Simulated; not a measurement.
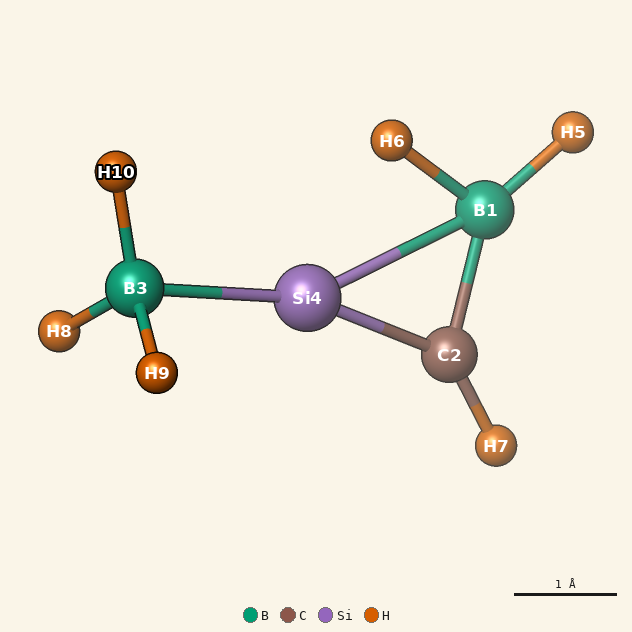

Orthographic view. Depth is shown by fading: the farther an atom, the more it takes the colour of the background. The computed structure is the end point of a PBE-D4/def2-SVP optimisation. No frequency run is at hand to confirm it as a minimum.

Write a Z-matrix (Å, degrees) in the order of the atom numbers, with these reference atoms: 2 to 1; 3 to 2, 1; 4 to 2, 1, 3; 5 to 1, 2, 4; 6 to 1, 5, 2; 7 to 2, 1, 5; 8 to 3, 4, 2; 9 to 3, 8, 4; 10 to 3, 9, 8.

```
B  
C    1   1.472
B    2   3.673   1    90.4
Si   2   1.750   1    81.9   3    -0.2
H    1   1.210   2   140.6   4   179.9
H    1   1.311   5   108.3   2   180.0
H    2   1.094   1   135.5   5     0.0
H    3   1.233   4    99.1   2   -59.0
H    3   1.232   8   112.6   4  -104.0
H    3   1.221   9   116.9   8   139.1
```

Run time: the calculation behind this (10 atoms in its input) needed 7 s of wall time on 2 threads of AMD EPYC 9R45. The host was shared, and the program was a development build.
